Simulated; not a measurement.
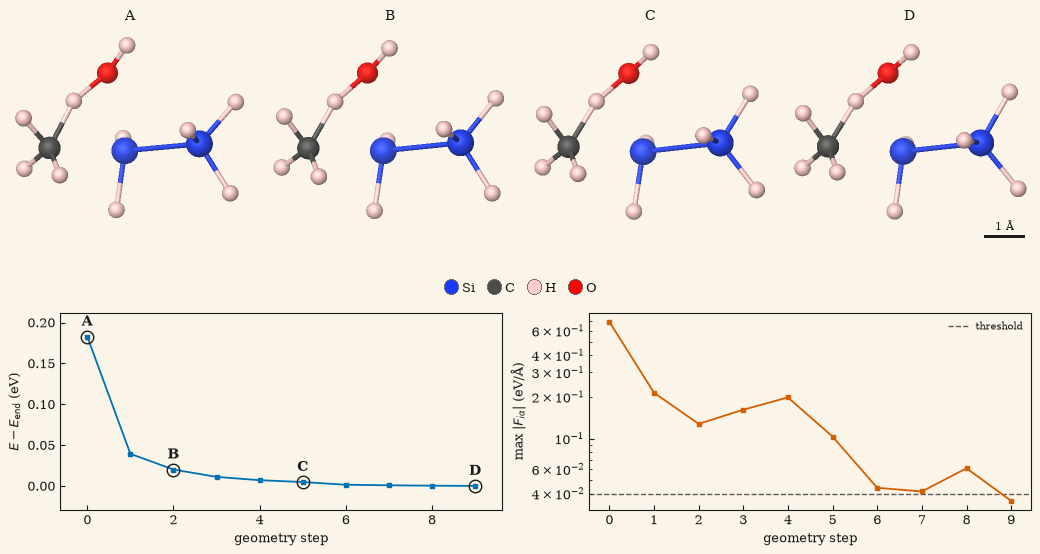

Frames of a constrained relaxation of CH10OSi2, marked on the history of the run. The picture is a ball-and-stick view, seen face on.

The reaction that was planned forms Si1–O7, C2–H6 and breaks Si1–C2, H6–O7 (atoms numbered from 1 in input order).

Level of theory: RKS PBE0-D4/def2-SVP. (held fixed: the distance between atoms 1 (Si) and 7 (O), the distance between atoms 2 (C) and 6 (H), the distance between atoms 1 (Si) and 2 (C), the distance between atoms 6 (H) and 7 (O), counting from 1; force threshold 0.04 eV/Å; at most 150 steps)

> What happens along the run?

Over 9 geometry steps the energy falls by 0.183 eV. The largest force component left free by the constraints goes from 0.7 to 0.035 eV/Å. The largest move after the best rigid fit is that of an H atom, 0.32 Å. By element the largest moves are H 0.32 Å, Si 0.06 Å, C 0.06 Å, O 0.04 Å. Some distances before and after: H–Si 1.937 → 1.893 Å, Si–Si 2.304 → 2.348 Å, H–Si 1.462 → 1.496 Å, H–Si 1.502 → 1.520 Å. Bond angles that change, for instance: H–O–H 124.3° → 115.2°, Si–Si–H 114.0° → 107.8°, H–Si–Si 124.8° → 119.9°. From step 0 to 2: an H atom moves most (0.14 Å), energy −0.163 eV. From step 2 to 5: an H atom moves most (0.20 Å), energy −0.015 eV. From step 5 to 9: an H atom moves most (0.13 Å), energy −0.005 eV.

| step | E − E(0), eV | largest force component, eV/Å |
| --- | --- | --- |
| 0 | 0.0000 | 0.6973 |
| 1 | -0.1435 | 0.2143 |
| 2 | -0.1627 | 0.1275 |
| 3 | -0.1717 | 0.1614 |
| 4 | -0.1757 | 0.1980 |
| 5 | -0.1780 | 0.1033 |
| 6 | -0.1813 | 0.0441 |
| 7 | -0.1820 | 0.0415 |
| 8 | -0.1825 | 0.0610 |
| 9 | -0.1828 | 0.0355 |

Time and hardware: the PBE0-D4/def2-SVP run behind this (14 atoms in its input) needed 11 s (wall time) on 8 threads of Arm Neoverse V1. The command was `dft run in.yaml --threads 8 --pin off --events-out ev --progress --plain --max-ram 19148MiB`. The host was shared, and the program was a development build.
